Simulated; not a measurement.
CH7Ga: geometry relaxation

CH7Ga, computed with RKS r2SCANh/def2-SVP.

The input holds or restrains some coordinates. It belongs to a series of runs on one base structure; here: pulled along the bonds that form and break, towards end B.

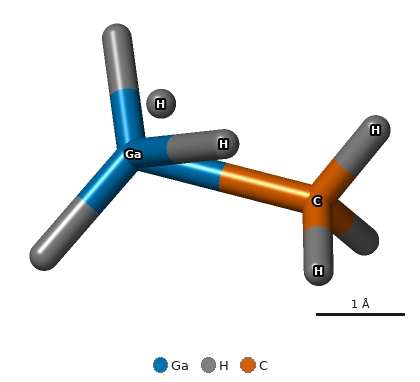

Figure 1. The input geometry (stick view, seen at a tilt). Sticks mark near contacts. Bond lengths as drawn: C–Ga 2.30 Å, C–H 1.10 to 1.11 Å and Ga–H 1.54 to 1.76 Å.

## The input
```yaml
crystal:
  periodic: [false, false, false]
  atoms:
    - { symbol: Ga, position_ang: [-1.0516, 0.5396, -0.4946] }
    - { symbol: H, position_ang: [0.8387, 1.1084, -0.9165] }
    - { symbol: H, position_ang: [-1.5974, 0.0079, -1.8275] }
    - { symbol: H, position_ang: [-1.715, 1.6369, 0.3522] }
    - { symbol: H, position_ang: [0.691, 0.3603, -0.2913] }
    - { symbol: C, position_ang: [0.5308, -0.7106, 0.6079] }
    - { symbol: H, position_ang: [1.0693, -0.165, 1.3935] }
    - { symbol: H, position_ang: [-0.0185, -1.493, 1.1636] }
    - { symbol: H, position_ang: [1.2527, -1.2845, 0.0126] }
basis:
  gaussian: { orbitals: def2-SVP }
hamiltonian:
  xc: r2scanh
relax:
  f_tol: 0.15
  max_steps: 25
  restrain:
    - { distance: [0, 5], at: 1.98, k: 30.0 }
    - { distance: [4, 1], at: 0.62, k: 30.0 }
    - { distance: [0, 1], at: 2.83, k: 30.0 }
    - { distance: [4, 5], at: 2.37, k: 30.0 }
```

Run on 2 threads of Arm Neoverse V2, 24 GiB of memory available, shared host.

Command:
```bash
dft run input.yaml --threads 2 --pin off --max-ram 3072MiB --backend cpu --events-out ev --progress --plain --runs-dir out
```

## Log
```
The last accepted step is kept in [file] (removed where the run ends without a failure and the disk answers)
Engine: dft, aarch64-unknown-linux-gnu
Functional definition: r2SCANh
  parameter a = 0.1
  parameter k0 = 0.174
  parameter k1 = 0.065
  parameter a1 = 4.9479
  exchange = (1 - a)*r2scan_x(k0 = k0, k1 = k1, a1 = a1) + a*exact_x
  correlation = r2scan_c
887 factors; integrals over basis functions are off by at most 4.1e-4 eV
mean field evaluation 1: about -53512.0265 eV, gradient 4.9e1 eV
mean field evaluation 2: about -53505.5757 eV, gradient 6.6e1 eV
mean field evaluation 4: about -53517.4421 eV, gradient 1.2e0 eV
mean field evaluation 8: about -53517.4472 eV, gradient 3.2e-2 eV
mean field -53517.44717602 eV, -1966.7299082901 hartree, gradient 1.9e-5 eV, S^2 0.000000; 0 other end points of the search recorded, 0 dependent functions left out
the calculation of the forces begins
reference -53517.44718629 eV, -1966.7299086677 hartree; 22, 22 occupied and 59, 59 virtual orbitals, 887 factors
relax step   1: F+E_penalty+E_count = -53517.44717602 eV  Δ(F+E_penalty+E_count) = +0.000e0 eV  max|allowed force component| = 1.406e0 eV/Å  E_restraint = 27.30210202 eV  max|allowed force component, restraints' pulls added| = 3.131e1 eV/Å  Δτ_max = 0.0000 Å  (24 SCF iters, accepted)
  distance Ga 0 - C 5 = 2.2984 Å
  distance H 4 - H 1 = 0.9861 Å
  distance Ga 0 - H 1 = 2.0186 Å
  distance H 4 - C 5 = 1.4075 Å
these checks for a lower state are left out or cut short: starts, cluster_reference, orbital_swaps, neighbouring_geometries, increment
887 factors; integrals over basis functions are off by at most 3.4e-4 eV
mean field evaluation 16: about -53517.1498 eV, gradient 1.1e1 eV
mean field -53517.75311193 eV, -1966.7411512275 hartree, gradient 5.5e-5 eV, S^2 0.000000; 0 other end points of the search recorded, 0 dependent functions left out
the calculation of the forces begins
reference -53517.75312229 eV, -1966.7411516084 hartree; 22, 22 occupied and 59, 59 virtual orbitals, 887 factors
relax step   2: F+E_penalty+E_count = -53517.75311193 eV  Δ(F+E_penalty+E_count) = -3.059e-1 eV  max|allowed force component| = 1.698e0 eV/Å  E_restraint = 14.35501530 eV  max|allowed force component, restraints' pulls added| = 2.143e1 eV/Å  Δτ_max = 0.1948 Å  (29 SCF iters, accepted)
  distance Ga 0 - C 5 = 2.2825 Å
  distance H 4 - H 1 = 0.8332 Å
  distance Ga 0 - H 1 = 2.2443 Å
  distance H 4 - C 5 = 1.6794 Å
these checks for a lower state are left out or cut short: starts, cluster_reference, orbital_swaps, neighbouring_geometries, increment
887 factors; integrals over basis functions are off by at most 2.5e-4 eV
mean field -53517.87814690 eV, -1966.7457461780 hartree, gradient 1.2e-5 eV, S^2 0.000000; 0 other end points of the search recorded, 0 dependent functions left out
the calculation of the forces begins
reference -53517.87815726 eV, -1966.7457465585 hartree; 22, 22 occupied and 59, 59 virtual orbitals, 887 factors
relax step   3: F+E_penalty+E_count = -53517.87814690 eV  Δ(F+E_penalty+E_count) = -1.250e-1 eV  max|allowed force component| = 3.327e0 eV/Å  E_restraint = 5.95256145 eV  max|allowed force component, restraints' pulls added| = 1.042e1 eV/Å  Δτ_max = 0.1947 Å  (28 SCF iters, accepted)
  distance Ga 0 - C 5 = 2.2205 Å
  distance H 4 - H 1 = 0.7121 Å
  distance Ga 0 - H 1 = 2.4472 Å
  distance H 4 - C 5 = 1.9411 Å
these checks for a lower state are left out or cut short: starts, cluster_reference, orbital_swaps, neighbouring_geometries, increment
887 factors; integrals over basis functions are off by at most 2.7e-4 eV
mean field evaluation 32: about -53518.1605 eV, gradient 3.6e-4 eV
mean field -53518.16053018 eV, -1966.7561235721 hartree, gradient 7.8e-6 eV, S^2 0.000000; 0 other end points of the search recorded, 0 dependent functions left out
the calculation of the forces begins
reference -53518.16054063 eV, -1966.7561239561 hartree; 22, 22 occupied and 59, 59 virtual orbitals, 887 factors
relax step   4: F+E_penalty+E_count = -53518.16053018 eV  Δ(F+E_penalty+E_count) = -2.824e-1 eV  max|allowed force component| = 3.010e0 eV/Å  E_restraint = 1.14357823 eV  max|allowed force component, restraints' pulls added| = 4.984e0 eV/Å  Δτ_max = 0.1946 Å  (26 SCF iters, accepted)
  distance Ga 0 - C 5 = 2.0930 Å
  distance H 4 - H 1 = 0.6726 Å
  distance Ga 0 - H 1 = 2.6841 Å
  distance H 4 - C 5 = 2.1715 Å
these checks for a lower state are left out or cut short: starts, cluster_reference, orbital_swaps, neighbouring_geometries, increment
887 factors; integrals over basis functions are off by at most 2.7e-4 eV
mean field -53518.53047259 eV, -1966.7697187049 hartree, gradient 1.4e-5 eV, S^2 0.000000; 0 other end points of the search recorded, 0 dependent functions left out
the calculation of the forces begins
reference -53518.53048311 eV, -1966.7697190914 hartree; 22, 22 occupied and 59, 59 virtual orbitals, 887 factors
relax step   5: F+E_penalty+E_count = -53518.53047259 eV  Δ(F+E_penalty+E_count) = -3.699e-1 eV  max|allowed force component| = 2.923e0 eV/Å  E_restraint = 0.04385451 eV  max|allowed force component, restraints' pulls added| = 1.970e0 eV/Å  Δτ_max = 0.1939 Å  (26 SCF iters, accepted)
  distance Ga 0 - C 5 = 1.9928 Å
  distance H 4 - H 1 = 0.6718 Å
  distance Ga 0 - H 1 = 2.8211 Å
  distance H 4 - C 5 = 2.3705 Å
these checks for a lower state are left out or cut short: starts, cluster_reference, orbital_swaps, neighbouring_geometries, increment
887 factors; integrals over basis functions are off by at most 2.9e-4 eV
mean field -53518.80698843 eV, -1966.7798804746 hartree, gradient 8.6e-6 eV, S^2 0.000000; 0 other end points of the search recorded, 0 dependent functions left out
the calculation of the forces begins
reference -53518.80699885 eV, -1966.7798808575 hartree; 22, 22 occupied and 59, 59 virtual orbitals, 887 factors
relax step   6: F+E_penalty+E_count = -53518.80698843 eV  Δ(F+E_penalty+E_count) = -2.765e-1 eV  max|allowed force component| = 2.287e0 eV/Å  E_restraint = 0.09548545 eV  max|allowed force component, restraints' pulls added| = 9.664e-1 eV/Å  Δτ_max = 0.2000 Å  (26 SCF iters, accepted)
  distance Ga 0 - C 5 = 1.9729 Å
  distance H 4 - H 1 = 0.6985 Å
  distance Ga 0 - H 1 = 2.8211 Å
  distance H 4 - C 5 = 2.3784 Å
these checks for a lower state are left out or cut short: starts, cluster_reference, orbital_swaps, neighbouring_geometries, increment
887 factors; integrals over basis functions are off by at most 3.1e-4 eV
mean field -53518.82370575 eV, -1966.7804948247 hartree, gradient 8.9e-5 eV, S^2 0.000000; 0 other end points of the search recorded, 0 dependent functions left out
the calculation of the forces begins
reference -53518.82371615 eV, -1966.7804952068 hartree; 22, 22 occupied and 59, 59 virtual orbitals, 887 factors
relax step   7: F+E_penalty+E_count = -53518.82370575 eV  Δ(F+E_penalty+E_count) = -1.672e-2 eV  max|allowed force component| = 2.185e0 eV/Å  E_restraint = 0.09989589 eV  max|allowed force component, restraints' pulls added| = 5.354e-1 eV/Å  Δτ_max = 0.1222 Å  (23 SCF iters, accepted)
  distance Ga 0 - C 5 = 1.9800 Å
  distance H 4 - H 1 = 0.7015 Å
  distance Ga 0 - H 1 = 2.8317 Å
  distance H 4 - C 5 = 2.3745 Å
these checks for a lower state are left out or cut short: starts, cluster_reference, orbital_swaps, neighbouring_geometries, increment
887 factors; integrals over basis functions are off by at most 3.0e-4 eV
mean field -53518.85826983 eV, -1966.7817650312 hartree, gradient 6.7e-5 eV, S^2 0.000000; 0 other end points of the search recorded, 0 dependent functions left out
the calculation of the forces begins
reference -53518.85828023 eV, -1966.7817654133 hartree; 22, 22 occupied and 59, 59 virtual orbitals, 887 factors
relax step   8: F+E_penalty+E_count = -53518.85826983 eV  Δ(F+E_penalty+E_count) = -3.456e-2 eV  max|allowed force component| = 1.925e0 eV/Å  E_restraint = 0.10730704 eV  max|allowed force component, restraints' pulls added| = 3.538e-2 eV/Å  Δτ_max = 0.0920 Å  (23 SCF iters, accepted)
  distance Ga 0 - C 5 = 1.9754 Å
  distance H 4 - H 1 = 0.7037 Å
  distance Ga 0 - H 1 = 2.8274 Å
  distance H 4 - C 5 = 2.3813 Å
887 factors; integrals over basis functions are off by at most 3.0e-4 eV
mean field evaluation 64: about -53518.8069 eV, gradient 4.3e0 eV
```

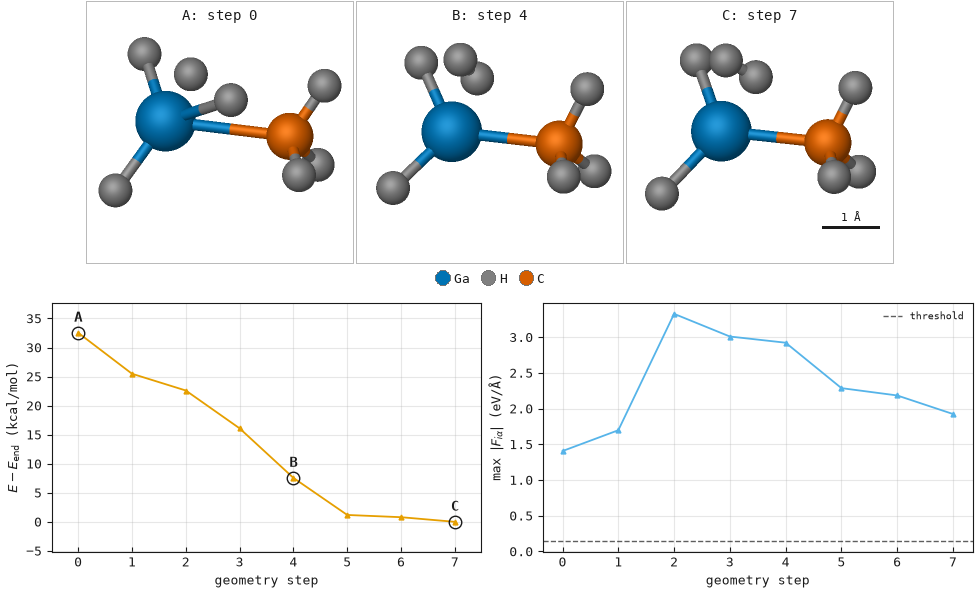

Figure 2. Frames of the restrained relaxation (ball-and-stick view, seen at a tilt) above the curves, on which the letters mark them (the first geometry is step 0 here and step 1 in the log).

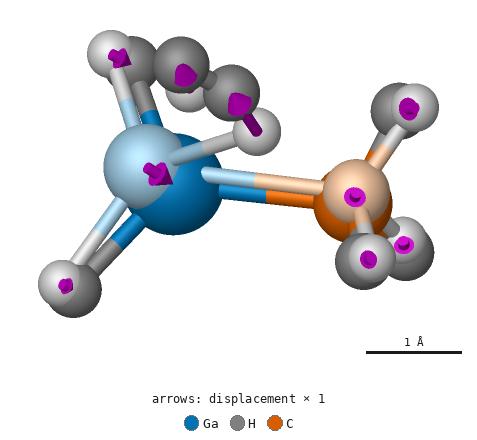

Figure 3. Start (faint) and end (solid) with the displacements as pink arrows, at true length (ball-and-stick view, seen at a tilt). The two geometries are laid on each other by the best rigid fit. The energy falls by 32.5 kcal/mol in 7 geometry steps. Largest force component: 1.4 eV/Å at the start, 1.9 eV/Å at the end. H5 moves most after the best rigid fit: 0.86 Å. Largest moves by element: H 0.86 Å, Ga 0.39 Å, C 0.27 Å. Among the contacts that change: Ga1–H5 1.764 → 2.458 Å, Ga1–C6 2.298 → 1.975 Å, H2–H5 0.986 → 0.704 Å, Ga1–H4 1.537 → 1.566 Å. New bonds form: H2–H5 (0.99 → 0.70 Å). Bonds break: Ga1–H5 (1.76 → 2.46 Å). Among the angles that change: Ga1–C6–H9 118.5° → 111.7°, H4–Ga1–C6 114.9° → 120.8°, H3–Ga1–H4 124.9° → 119.6°. (Atoms are counted from 1 in the order of the input.)

```
mean field -53518.85826983 eV, -1966.7817650312 hartree, gradient 6.7e-5 eV, S^2 0.000000; 1 other end points of the search recorded, 0 dependent functions left out
the calculation of the forces begins
reference -53518.85828023 eV, -1966.7817654133 hartree; 22, 22 occupied and 59, 59 virtual orbitals, 887 factors
Total energy: -53518.85828023 eV, -1966.7817654133 hartree
Atom 0 at    -1.106390     0.245523    -0.240852 Å, force     0.179361    -0.067969     0.071473 eV/Å
Atom 1 at     1.286735     1.458861    -1.132324 Å, force     0.181682     1.924701    -1.502442 eV/Å
Atom 2 at    -1.620450    -0.211887    -1.646154 Å, force    -0.007044    -0.002607    -0.035376 eV/Å
Atom 3 at    -1.745163     1.500034     0.445237 Å, force     0.015532     0.009945     0.008529 eV/Å
Atom 4 at     1.215903     0.906422    -0.702287 Å, force    -0.137126    -1.730279     1.350558 eV/Å
Atom 5 at     0.294545    -0.803404     0.675402 Å, force    -0.241405    -0.167107     0.097286 eV/Å
Atom 6 at     0.889473    -0.193169     1.368579 Å, force     0.003855     0.001377    -0.004462 eV/Å
Atom 7 at    -0.178054    -1.601344     1.273240 Å, force     0.002381     0.019449    -0.000160 eV/Å
Atom 8 at     0.963401    -1.301037    -0.040941 Å, force     0.002763     0.012491     0.014594 eV/Å
Dipole moment:     0.140177    -0.056780     0.055685 e Å
```

## Trajectory as extended XYZ (Å, eV, eV/Å), 8 frames, from step=1 to step=8
```
9
Properties=species:S:1:pos:R:3:forces:R:3 step=1 energy=-53517.44718
Ga   -1.0516    0.5396   -0.4946    1.4063  -0.3347   0.3164
H     0.8387    1.1084   -0.9165   -0.7898   0.1392  -0.0361
H    -1.5974    0.0079   -1.8275    0.1625  -0.3273  -0.1495
H    -1.7150    1.6369    0.3522    0.1767   0.1070   0.3080
H     0.6910    0.3603   -0.2913    0.2353   1.0053  -0.8926
C     0.5308   -0.7106    0.6079   -1.0860  -1.0221   0.8410
H     1.0693   -0.1650    1.3935    0.0779   0.2024  -0.0462
H    -0.0185   -1.4930    1.1636   -0.2645   0.1239  -0.1305
H     1.2527   -1.2845    0.0126    0.0817   0.1063  -0.2105
9
Properties=species:S:1:pos:R:3:forces:R:3 step=2 energy=-53517.75311
Ga   -1.1210    0.4545   -0.4268    1.5067  -1.0705   0.7757
H     0.9641    1.1206   -0.9221   -0.4477   0.1935  -0.1101
H    -1.5965    0.0046   -1.8273    0.0886  -0.1649  -0.0987
H    -1.7146    1.6375    0.3558    0.0291   0.2019   0.2196
H     0.7123    0.5084   -0.4161    0.8572   1.0146  -0.8380
C     0.4777   -0.7655    0.6529    0.3114   1.1742  -0.9630
H     1.0640   -0.1679    1.3917   -0.5339  -0.0562  -0.3419
H    -0.0311   -1.5098    1.1758   -1.0712  -1.6978   1.2719
H     1.2451   -1.2823    0.0160   -0.7403   0.4052   0.0846
9
Properties=species:S:1:pos:R:3:forces:R:3 step=3 energy=-53517.87815
Ga   -1.1700    0.3534   -0.3465    1.5821  -0.7878   0.4996
H     1.0633    1.1540   -0.9467    0.8001   2.0778  -1.6736
H    -1.5952    0.0046   -1.8263    0.0452  -0.1266   0.2865
H    -1.7144    1.6390    0.3567   -0.0209  -0.0948   0.1102
H     0.7771    0.6498   -0.5331   -0.3148  -1.2267   1.0182
C     0.4104   -0.8119    0.6903    2.3238   3.3275  -2.5785
H     1.0508   -0.1712    1.3843   -1.1720  -0.4684  -0.5113
H    -0.0495   -1.5432    1.2013   -1.7212  -3.1740   2.3701
H     1.2275   -1.2744    0.0199   -1.5221   0.4729   0.4788
9
Properties=species:S:1:pos:R:3:forces:R:3 step=4 energy=-53518.16053
Ga   -1.1816    0.2348   -0.2539    1.1280   0.3163  -0.2714
H     1.1870    1.2420   -1.0153    1.8949   3.0100  -2.4253
H    -1.5941   -0.0006   -1.8057    0.0796  -0.2261   0.7598
H    -1.7153    1.6259    0.3587    0.0642  -0.6393   0.0378
H     0.8578    0.7865   -0.6457   -1.5929  -2.5509   2.0789
C     0.3415   -0.8323    0.7065    2.1420   1.9988  -1.6449
H     1.0106   -0.1835    1.3697   -1.3548  -0.4817  -0.3424
H    -0.0831   -1.6114    1.2539   -0.6875  -1.7221   1.3719
H     1.1772   -1.2612    0.0316   -1.6733   0.2950   0.4356
9
Properties=species:S:1:pos:R:3:forces:R:3 step=5 energy=-53518.53047
Ga   -1.1265    0.2262   -0.2407    1.1509  -0.6293   0.6071
H     1.3050    1.3648   -1.1066    1.9020   2.9233  -2.3026
H    -1.5697   -0.0405   -1.6400   -0.3538  -0.5139  -1.1656
H    -1.6879    1.4778    0.3525   -0.4641   0.9508   0.7282
H     0.9751    0.9058   -0.7437   -1.7458  -2.6996   2.1386
C     0.2714   -0.8347    0.7036    1.3550   0.5466  -0.4847
H     0.8927   -0.1788    1.3714   -0.6962  -0.3344  -0.1863
H    -0.1100   -1.6575    1.2966   -0.2614  -0.3984   0.3544
H     1.0500   -1.2631    0.0068   -0.8865   0.1550   0.3111
9
Properties=species:S:1:pos:R:3:forces:R:3 step=6 energy=-53518.80699
Ga   -1.0790    0.2692   -0.2656   -0.0349  -0.3515   0.2960
H     1.3431    1.4444   -1.1089    0.5703   2.2872  -1.3512
H    -1.6671   -0.2045   -1.6249    0.0600  -0.0105  -0.2178
H    -1.7421    1.4700    0.4593   -0.0094   0.2749   0.0560
H     1.1679    0.8595   -0.7694   -0.5036  -2.0857   1.1968
C     0.2797   -0.7996    0.6849    0.7248   0.3254  -0.1994
H     0.8560   -0.1821    1.4073   -0.3148  -0.2175  -0.1556
H    -0.1825   -1.6229    1.2346   -0.1371  -0.2181   0.1424
H     1.0241   -1.2339   -0.0173   -0.3553  -0.0041   0.2329
9
Properties=species:S:1:pos:R:3:forces:R:3 step=7 energy=-53518.82371
Ga   -1.1420    0.2293   -0.1998    0.4931   0.1162  -0.2388
H     1.2442    1.4557   -1.1056    0.0471   2.1846  -1.3174
H    -1.6251   -0.1922   -1.6293   -0.0901  -0.1099   0.0154
H    -1.7171    1.5647    0.3862   -0.0228  -0.1006   0.1493
H     1.2204    0.8528   -0.7478   -0.0019  -1.9693   1.1557
C     0.2986   -0.8054    0.6800   -0.4230  -0.2375   0.3117
H     0.8474   -0.2001    1.4128    0.0233   0.0264   0.0238
H    -0.1381   -1.6569    1.2297   -0.0086   0.0370   0.0442
H     1.0117   -1.2478   -0.0263   -0.0172   0.0530  -0.1440
9
Properties=species:S:1:pos:R:3:forces:R:3 step=8 energy=-53518.85827
Ga   -1.1064    0.2455   -0.2409    0.1794  -0.0680   0.0715
H     1.2867    1.4589   -1.1323    0.1817   1.9247  -1.5024
H    -1.6204   -0.2119   -1.6462   -0.0070  -0.0026  -0.0354
H    -1.7452    1.5000    0.4452    0.0155   0.0099   0.0085
H     1.2159    0.9064   -0.7023   -0.1371  -1.7303   1.3506
C     0.2945   -0.8034    0.6754   -0.2414  -0.1671   0.0973
H     0.8895   -0.1932    1.3686    0.0039   0.0014  -0.0045
H    -0.1781   -1.6013    1.2732    0.0024   0.0194  -0.0002
H     0.9634   -1.3010   -0.0409    0.0028   0.0125   0.0146
```

## Summary

```tsv
quantity	value
outcome	converged under the restraints of the input
total energy	−53518.8583 eV
mean-field energy	−53518.8583 eV
largest force (length of the vector) at the end, held atoms and coordinates included	2.448 eV/Å
wall time	17 s (CPU time 33 s)
peak memory	0.17 GiB
```
